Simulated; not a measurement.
Geometry relaxation of GaH5O3

GaH5O3, computed with RKS B3LYP-D4/def2-SVP.

The input holds or restrains some coordinates. It belongs to a series of runs on one base structure; here: pulled along the bonds that form and break, towards end B. Figures and captions count atoms from 1; the log counts them from 0 in places.

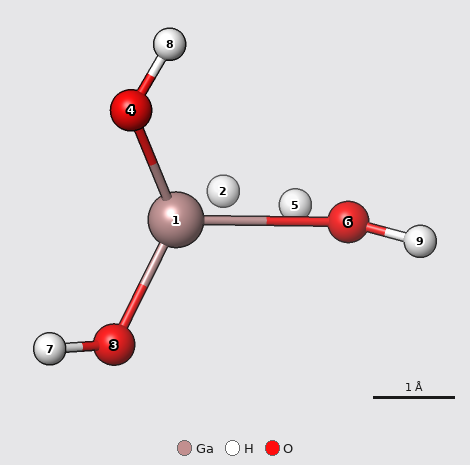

**Figure 1.** The structure as given in the input (ball-and-stick view, seen at an oblique angle; atoms are numbered from 1 in the order of the input). Sticks mark near contacts. Bond lengths as drawn: Ga–O 1.74 to 2.19 Å and H–O 0.95 to 0.96 Å.

**The input**
```yaml
crystal:
  periodic: [false, false, false]
  atoms:
    - { symbol: Ga, position_ang: [-0.0352, -0.1383, 0.4859] }
    - { symbol: H, position_ang: [-1.2346, 1.1645, -0.4794] }
    - { symbol: O, position_ang: [-0.9555, -1.5014, 1.0452] }
    - { symbol: O, position_ang: [1.2704, 0.528, 1.4246] }
    - { symbol: H, position_ang: [-0.7828, 0.8146, -1.2794] }
    - { symbol: O, position_ang: [0.1626, 0.0524, -1.6891] }
    - { symbol: H, position_ang: [-0.7778, -1.8121, 1.9314] }
    - { symbol: H, position_ang: [1.8706, 1.1871, 1.0856] }
    - { symbol: H, position_ang: [0.4823, -0.2947, -2.5248] }
basis:
  gaussian: { orbitals: def2-SVP }
hamiltonian:
  xc: b3lyp
  dispersion: d4
relax:
  f_tol: 0.15
  max_steps: 25
  restrain:
    - { distance: [0, 5], at: 1.88, k: 30.0 }
    - { distance: [4, 1], at: 0.62, k: 30.0 }
    - { distance: [0, 1], at: 2.83, k: 30.0 }
    - { distance: [4, 5], at: 2.27, k: 30.0 }
```

Machine: 2 threads of Intel Xeon (Sapphire Rapids), 16 GiB of memory available, shared host.

Command:
```bash
dft run input.yaml --threads 2 --pin off --max-ram 3072MiB --backend cpu --events-out ev --progress --plain --runs-dir out
```

**Log**
```
The last accepted step is kept in [file] (removed where the run ends without a failure and the disk answers)
Engine: dft, x86_64-unknown-linux-gnu
Functional definition: B3LYP
  parameter a0 = 0.2
  parameter ax = 0.72
  parameter ac = 0.81
  exchange = (1 - a0 - ax)*slater_x + ax*b88_x + a0*exact_x
  correlation = (1 - ac)*vwn_rpa_c + ac*lyp_c
1026 factors; integrals over basis functions are off by at most 4.2e-4 eV
mean field evaluation 1: about -58576.0564 eV, gradient 9.1e1 eV
mean field evaluation 2: about -58535.4773 eV, gradient 1.7e2 eV
mean field evaluation 4: about -58590.1828 eV, gradient 9.4e0 eV
mean field evaluation 8: about -58590.3483 eV, gradient 2.9e-1 eV
mean field evaluation 16: about -58590.3485 eV, gradient 7.7e-5 eV
mean field -58590.34847148 eV, -2153.1555923624 hartree, gradient 7.7e-5 eV, S^2 0.000000; 0 other end points of the search recorded, 0 dependent functions left out
the calculation of the forces begins
reference -58590.34871740 eV, -2153.1556013995 hartree; 30, 30 occupied and 69, 69 virtual orbitals, 1026 factors
relax step   1: F+E_penalty+E_count = -58590.59528407 eV  Δ(F+E_penalty+E_count) = +0.000e0 eV  max|allowed force component| = 3.024e0 eV/Å  E_restraint = 28.01224785 eV  max|allowed force component, restraints' pulls added| = 2.633e1 eV/Å  Δτ_max = 0.0000 Å  (27 SCF iters, accepted)
  distance Ga 0 - O 5 = 2.1923 Å
  distance H 4 - H 1 = 0.9831 Å
  distance Ga 0 - H 1 = 2.0168 Å
  distance H 4 - O 5 = 1.2816 Å
these checks for a lower state are left out or cut short: starts, cluster_reference, orbital_swaps, neighbouring_geometries, increment
1026 factors; integrals over basis functions are off by at most 3.6e-4 eV
mean field -58590.32480188 eV, -2153.1547225207 hartree, gradient 8.9e-5 eV, S^2 0.000000; 0 other end points of the search recorded, 0 dependent functions left out
[... from here on the field's lines of each further geometry are left out, up to the last ...]
relax step   2: F+E_penalty+E_count = -58590.55040002 eV  Δ(F+E_penalty+E_count) = +4.488e-2 eV  max|allowed force component| = 4.063e0 eV/Å  E_restraint = 12.39887902 eV  max|allowed force component, restraints' pulls added| = 1.760e1 eV/Å  Δτ_max = 0.1949 Å  (33 SCF iters, accepted)
relax step   3: F+E_penalty+E_count = -58590.77182923 eV  Δ(F+E_penalty+E_count) = -2.214e-1 eV  max|allowed force component| = 4.033e0 eV/Å  E_restraint = 3.41349527 eV  max|allowed force component, restraints' pulls added| = 7.499e0 eV/Å  Δτ_max = 0.1946 Å  (34 SCF iters, accepted)
relax step   4: F+E_penalty+E_count = -58591.37940523 eV  Δ(F+E_penalty+E_count) = -6.076e-1 eV  max|allowed force component| = 3.089e0 eV/Å  E_restraint = 0.10001831 eV  max|allowed force component, restraints' pulls added| = 1.760e0 eV/Å  Δτ_max = 0.1994 Å  (29 SCF iters, accepted)
relax step   5: F+E_penalty+E_count = -58591.62536766 eV  Δ(F+E_penalty+E_count) = -2.460e-1 eV  max|allowed force component| = 1.721e0 eV/Å  E_restraint = 0.41173514 eV  max|allowed force component, restraints' pulls added| = 3.788e0 eV/Å  Δτ_max = 0.1912 Å  (30 SCF iters, rejected (line search))
relax step   6: F+E_penalty+E_count = -58591.65710145 eV  Δ(F+E_penalty+E_count) = -2.777e-1 eV  max|allowed force component| = 1.636e0 eV/Å  E_restraint = 0.19239738 eV  max|allowed force component, restraints' pulls added| = 1.412e0 eV/Å  Δτ_max = 0.0928 Å  (28 SCF iters, accepted)
relax step   7: F+E_penalty+E_count = -58591.78587931 eV  Δ(F+E_penalty+E_count) = -1.288e-1 eV  max|allowed force component| = 1.648e0 eV/Å  E_restraint = 0.22423722 eV  max|allowed force component, restraints' pulls added| = 1.430e0 eV/Å  Δτ_max = 0.0973 Å  (28 SCF iters, accepted)
relax step   8: F+E_penalty+E_count = -58591.92272647 eV  Δ(F+E_penalty+E_count) = -1.368e-1 eV  max|allowed force component| = 1.328e0 eV/Å  E_restraint = 0.18648184 eV  max|allowed force component, restraints' pulls added| = 9.901e-1 eV/Å  Δτ_max = 0.1500 Å  (27 SCF iters, accepted)
relax step   9: F+E_penalty+E_count = -58592.00473260 eV  Δ(F+E_penalty+E_count) = -8.201e-2 eV  max|allowed force component| = 1.714e0 eV/Å  E_restraint = 0.14120342 eV  max|allowed force component, restraints' pulls added| = 4.903e-1 eV/Å  Δτ_max = 0.2000 Å  (27 SCF iters, accepted)
the calculation of the forces begins
reference -58591.78991315 eV, -2153.2085643666 hartree; 30, 30 occupied and 69, 69 virtual orbitals, 1026 factors
relax step  10: F+E_penalty+E_count = -58592.01596400 eV  Δ(F+E_penalty+E_count) = -1.123e-2 eV  max|allowed force component| = 1.721e0 eV/Å  E_restraint = 0.12742895 eV  max|allowed force component, restraints' pulls added| = 5.178e-2 eV/Å  Δτ_max = 0.1677 Å  (28 SCF iters, accepted)
```

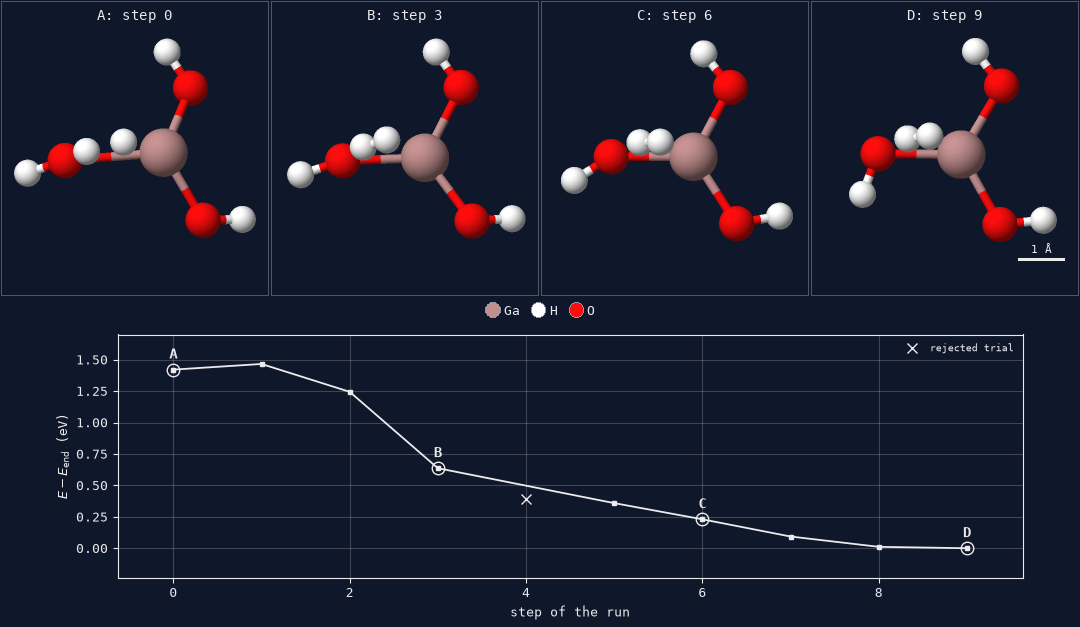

**Figure 2.** Frames of the restrained relaxation (ball-and-stick view, seen at a tilt) above the curves, on which the letters mark them (the first geometry is step 0 here and step 1 in the log).

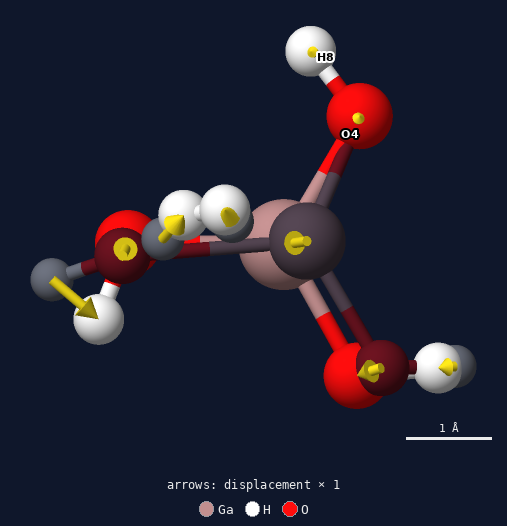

**Figure 3.** Start (faint) and end (solid) with the displacements as yellow arrows, at true length (ball-and-stick view, seen at a tilt). The two geometries are laid on each other by the best rigid fit. The largest move after the best rigid fit is that of H9, 0.73 Å. By element the largest moves are H 0.73 Å, O 0.54 Å, Ga 0.52 Å. Distances before and after: Ga1–O6 2.192 → 1.843 Å, H2–H5 0.983 → 0.704 Å, Ga1–O3 1.737 → 1.780 Å, O4–H8 0.954 → 0.966 Å. New bonds form: H2–H5 (0.98 → 0.70 Å). Among the angles that change: Ga1–O6–H9 149.6° → 110.6°, Ga1–O4–H8 123.0° → 113.0°, O4–Ga1–O6 115.7° → 120.0°. The energy falls by 1.421 eV in 9 geometry steps. The largest force component goes from 3 to 1.7 eV/Å. The line search rejected the trial step at point 4 (counted from 0) and went back. (Atoms are counted from 1 in the order of the input.)

```
  distance Ga 0 - O 5 = 1.8428 Å
  distance H 4 - H 1 = 0.7042 Å
  distance Ga 0 - H 1 = 2.8313 Å
  distance H 4 - O 5 = 2.2752 Å
1026 factors; integrals over basis functions are off by at most 5.5e-4 eV
mean field -58591.78967728 eV, -2153.2085556984 hartree, gradient 2.6e-5 eV, S^2 0.000000; 1 other end points of the search recorded, 0 dependent functions left out
the calculation of the forces begins
reference -58591.78991315 eV, -2153.2085643666 hartree; 30, 30 occupied and 69, 69 virtual orbitals, 1026 factors
Total energy: -58592.01619987 eV, -2153.2168802503 hartree
Atom 0 at     0.357911    -0.386480     0.250569 Å, force     0.183957     0.122906    -1.086600 eV/Å
Atom 1 at    -1.533738     1.546159    -0.587944 Å, force    -1.721375     1.016157     1.581121 eV/Å
Atom 2 at    -0.763128    -1.672161     0.760823 Å, force     0.007297     0.009959    -0.004337 eV/Å
Atom 3 at     1.201896     0.617416     1.453058 Å, force     0.011536     0.002399    -0.004851 eV/Å
Atom 4 at    -1.059685     1.271583    -1.030355 Å, force     1.572166    -0.893681    -1.561809 eV/Å
Atom 5 at     0.663645    -0.121156    -1.547236 Å, force    -0.051052    -0.236645     1.104261 eV/Å
Atom 6 at    -0.863181    -1.732172     1.720474 Å, force     0.009756     0.004068    -0.011185 eV/Å
Atom 7 at     1.809614     1.254330     1.054152 Å, force     0.001681     0.000727     0.005627 eV/Å
Atom 8 at     0.186666    -0.777419    -2.073542 Å, force    -0.013967    -0.025892    -0.022225 eV/Å
Dipole moment:    -0.006374    -0.006891     0.043173 e Å
```

**Trajectory as extended XYZ (Å, eV, eV/Å), 10 frames, from step=1 to step=10**
```
9
Properties=species:S:1:pos:R:3:forces:R:3 step=1 energy=-58590.59528
Ga   -0.0352   -0.1383    0.4859   -0.3966   1.2048  -3.0236
H    -1.2346    1.1645   -0.4794    0.1421  -0.2548   0.6640
O    -0.9555   -1.5014    1.0452   -0.7592  -0.7355  -0.2581
O     1.2704    0.5280    1.4246    0.4640  -0.0708   0.8884
H    -0.7828    0.8146   -1.2794    0.5509  -0.4616  -0.1858
O     0.1626    0.0524   -1.6891   -0.4877   0.3782   2.0973
H    -0.7778   -1.8121    1.9314    0.1721  -0.1005   0.4674
H     1.8706    1.1871    1.0856    0.1986   0.3694  -0.3531
H     0.4823   -0.2947   -2.5248    0.1158  -0.3292  -0.2966
9
Properties=species:S:1:pos:R:3:forces:R:3 step=2 energy=-58590.55040
Ga    0.0728   -0.2394    0.4544    0.3268   0.2422  -4.0629
H    -1.3251    1.2678   -0.5976   -0.5391   0.3673   0.8570
O    -0.9607   -1.5113    1.0458   -0.6738  -0.4473  -0.2836
O     1.2814    0.5298    1.4373    0.2682   0.1430   0.8755
H    -0.9164    0.9223   -1.1869    0.3656  -0.2429  -0.1556
O     0.2592   -0.0382   -1.6412   -0.5153   0.4814   2.5657
H    -0.7783   -1.8141    1.9358    0.0998  -0.0325   0.4409
H     1.8735    1.1906    1.0832    0.2060   0.2998  -0.3621
H     0.4936   -0.3074   -2.5308    0.4618  -0.8109   0.1250
9
Properties=species:S:1:pos:R:3:forces:R:3 step=3 energy=-58590.77183
Ga    0.1783   -0.3363    0.3976    0.4690  -0.1821  -4.0329
H    -1.4095    1.3529   -0.6469   -2.4363   2.0688   3.1014
O    -0.9675   -1.5119    1.0393   -0.2362  -0.2502   0.0033
O     1.2797    0.5340    1.4441    0.1307   0.2256   0.5124
H    -1.0589    1.0474   -1.1434    2.0730  -1.7489  -2.7350
O     0.3747   -0.1416   -1.5850   -0.1373   0.2467   2.7907
H    -0.7777   -1.8121    1.9402    0.0017   0.1728  -0.0643
H     1.8761    1.1936    1.0789    0.0563   0.0574  -0.2557
H     0.5048   -0.3260   -2.5249    0.0792  -0.5901   0.6800
9
Properties=species:S:1:pos:R:3:forces:R:3 step=4 energy=-58591.37940
Ga    0.3016   -0.4547    0.3138   -0.0569   0.1288  -1.6846
H    -1.5267    1.4604   -0.6532   -2.2546   1.9053   3.0890
O    -0.9608   -1.5132    1.0189    0.2717  -0.0172  -0.2667
O     1.2678    0.5389    1.4381   -0.1135  -0.1637   0.0240
H    -1.1904    1.1710   -1.1602    2.0533  -1.7257  -2.9594
O     0.5186   -0.2398   -1.4879    0.2612   0.0542   0.5517
H    -0.7764   -1.7942    1.9265    0.0158   0.1641  -0.0517
H     1.8763    1.1877    1.0660    0.0023  -0.0602  -0.1988
H     0.4900   -0.3561   -2.4619   -0.1793  -0.2856   1.4966
9
Properties=species:S:1:pos:R:3:forces:R:3 step=5 energy=-58591.62537 accepted=F
Ga    0.2076   -0.3419    0.2833    0.4488  -0.6490  -1.7207
H    -1.6833    1.5594   -0.6331    0.2734  -0.2303  -0.0510
O    -0.9163   -1.5656    0.9373    0.0735   0.0250   0.2918
O     1.2489    0.5380    1.4209   -0.0332   0.1919   0.0803
H    -1.1307    1.1387   -0.9815   -0.3612   0.3251   0.0017
O     0.5843   -0.2487   -1.5022    0.1298   0.3259   0.5982
H    -0.7673   -1.7284    1.8878   -0.1013   0.1657  -0.4270
H     1.8927    1.1467    1.0356   -0.0554  -0.0632  -0.0945
H     0.5639   -0.4981   -2.4480   -0.3744  -0.0911   1.3212
9
Properties=species:S:1:pos:R:3:forces:R:3 step=6 energy=-58591.65710
Ga    0.2774   -0.4173    0.2995    0.0901  -0.1738  -1.6361
H    -1.6131    1.4895   -0.6359   -1.4155   0.9590   1.3213
O    -0.9210   -1.5641    0.9526    0.1576  -0.1212   0.4534
O     1.2518    0.5411    1.4336    0.0223   0.0684   0.0739
H    -1.1547    1.1797   -1.0848    1.2835  -0.8402  -1.2693
O     0.5843   -0.2312   -1.4808    0.2676   0.2241   0.4460
H    -0.7895   -1.7264    1.9086   -0.1136   0.1697  -0.5574
H     1.8796    1.1602    1.0389   -0.0357  -0.0670  -0.0956
H     0.4852   -0.4314   -2.4317   -0.2562  -0.2190   1.2638
9
Properties=species:S:1:pos:R:3:forces:R:3 step=7 energy=-58591.78588
Ga    0.2791   -0.4056    0.2854    0.1233  -0.2510  -1.6484
H    -1.6500    1.4714   -0.6100   -1.1035   0.5878   0.8331
O    -0.8937   -1.5954    0.9005    0.0861  -0.0725   0.7724
O     1.2312    0.5641    1.4249    0.0786   0.1232   0.0801
H    -1.1051    1.1938   -1.0023    0.9803  -0.4803  -0.8357
O     0.6323   -0.1996   -1.4894    0.2410   0.2343   0.4588
H    -0.8277   -1.6776    1.8781   -0.1146   0.0743  -0.7730
H     1.8744    1.1560    1.0118   -0.0452  -0.0529  -0.0373
H     0.4595   -0.5069   -2.3992   -0.2460  -0.1628   1.1501
9
Properties=species:S:1:pos:R:3:forces:R:3 step=8 energy=-58591.92273
Ga    0.2957   -0.4739    0.2588    0.1806   0.2875  -1.2652
H    -1.5495    1.5264   -0.5321   -1.3280   0.7018   1.0096
O    -0.8633   -1.6763    0.8727    0.0789  -0.0648   0.4630
O     1.1285    0.6409    1.3735    0.0487  -0.1231   0.0434
H    -1.0144    1.2486   -0.9240    1.1759  -0.5874  -1.0488
O     0.6828   -0.1557   -1.5008    0.0051  -0.1888   0.4101
H    -0.8565   -1.6992    1.8499   -0.0498   0.0035  -0.5088
H     1.7681    1.2057    0.9184   -0.0338  -0.0157  -0.0040
H     0.4087   -0.6163   -2.3164   -0.0776  -0.0130   0.9007
9
Properties=species:S:1:pos:R:3:forces:R:3 step=9 energy=-58592.00473
Ga    0.3218   -0.4338    0.2567    0.2823   0.2391  -1.0657
H    -1.5476    1.5290   -0.5669   -1.7137   0.9091   1.4456
O    -0.8016   -1.6924    0.8214   -0.0088  -0.0057   0.1196
O     1.1924    0.6036    1.4151    0.0189   0.0059  -0.0185
H    -1.0470    1.2686   -0.9923    1.5614  -0.7925  -1.4398
O     0.6902   -0.1038   -1.5121   -0.1562  -0.3895   0.7339
H    -0.8796   -1.7036    1.7887    0.0134  -0.0081  -0.1832
H     1.7768    1.2286    0.9622   -0.0267  -0.0388   0.0593
H     0.2946   -0.6962   -2.1729    0.0292   0.0803   0.3487
9
Properties=species:S:1:pos:R:3:forces:R:3 step=10 energy=-58592.01596
Ga    0.3579   -0.3865    0.2506    0.1840   0.1229  -1.0866
H    -1.5337    1.5462   -0.5879   -1.7214   1.0162   1.5811
O    -0.7631   -1.6722    0.7608    0.0073   0.0100  -0.0043
O     1.2019    0.6174    1.4531    0.0115   0.0024  -0.0049
H    -1.0597    1.2716   -1.0304    1.5722  -0.8937  -1.5618
O     0.6636   -0.1212   -1.5472   -0.0511  -0.2366   1.1043
H    -0.8632   -1.7322    1.7205    0.0098   0.0041  -0.0112
H     1.8096    1.2543    1.0542    0.0017   0.0007   0.0056
H     0.1867   -0.7774   -2.0735   -0.0140  -0.0259  -0.0222
```

**Summary**

```tsv
quantity	value
outcome	converged under the restraints of the input
total energy	−58592.0162 eV
mean-field energy	−58591.7899 eV
largest force (length of the vector) at the end, held atoms and coordinates included	2.549 eV/Å
wall time	18 s (CPU time 34 s)
peak memory	0.24 GiB
```
